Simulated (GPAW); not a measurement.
# BN in line between two Rh chains: one junction, two ways to compute it

The conductance of BN in line between two Rh chains at zero bias, for electrons of each energy, on one geometry (PBE, GPAW), by SZP basis; SZ basis. SZ, SZP and DZP are atomic-orbital bases of growing size. The atoms stand where they were built, without relaxation. Both spins are treated alike.

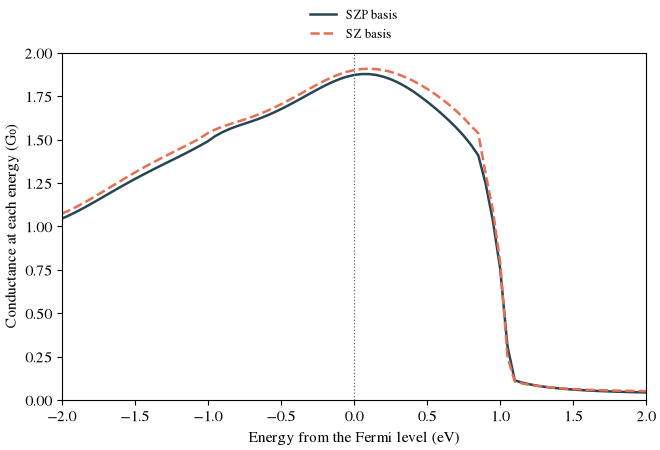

| run | conductance at the Fermi level (G₀ = 2e²/h) |
| --- | --- |
| SZP basis | 1.87 |
| SZ basis | 1.90 |

At the Fermi level the conductances lie within 2 % of each other. Over the whole window the curves differ from the first one by 0.04 (root mean square). The largest difference from the first one anywhere in the window is 0.13 G₀.

Wall times in the study that this comes from, which may hold more runs than are used here (GPAW, transmission, PBE, LCAO, BRh14N, 16 atoms, k-mesh 1×1×3, transverse mesh 1×1), all on 1 thread of Arm Neoverse V2, shared host:

| basis | wall time |
| --- | --- |
| szp(dzp) | 3.5 min |
| sz(dzp) | 3 min |
